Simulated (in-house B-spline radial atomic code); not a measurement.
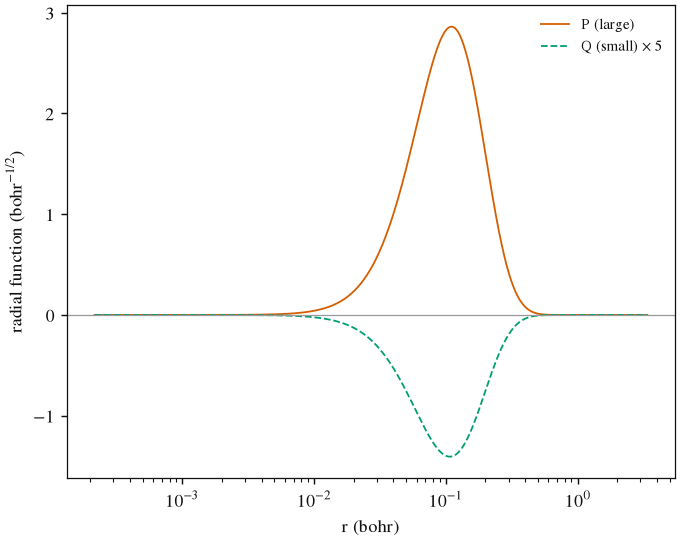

System: Np⁶⁷⁺ (Z = 93, 26 electrons), configuration [Ar] 3d7 7f1 (3d3/2: 2, 3d5/2: 5, 7f7/2: 1). The calculation used an in-house B-spline radial code at this level: Dirac-Hartree-Fock, average of configuration, Fermi nucleus, basis-set limit.

The plot shows the large and small radial components of the 3d5/2 spinor.

Question: Read the plot.

Answer: The spinor has κ = −3: the large component has l = 2 and 0 radial nodes, the small one has l = 3. The small component carries 0.94 % of the norm; ⟨r⟩ = 0.131 bohr and the eigenvalue is −8109 eV.

The run behind this took 0.56 s of wall time on one thread (processor not recorded).
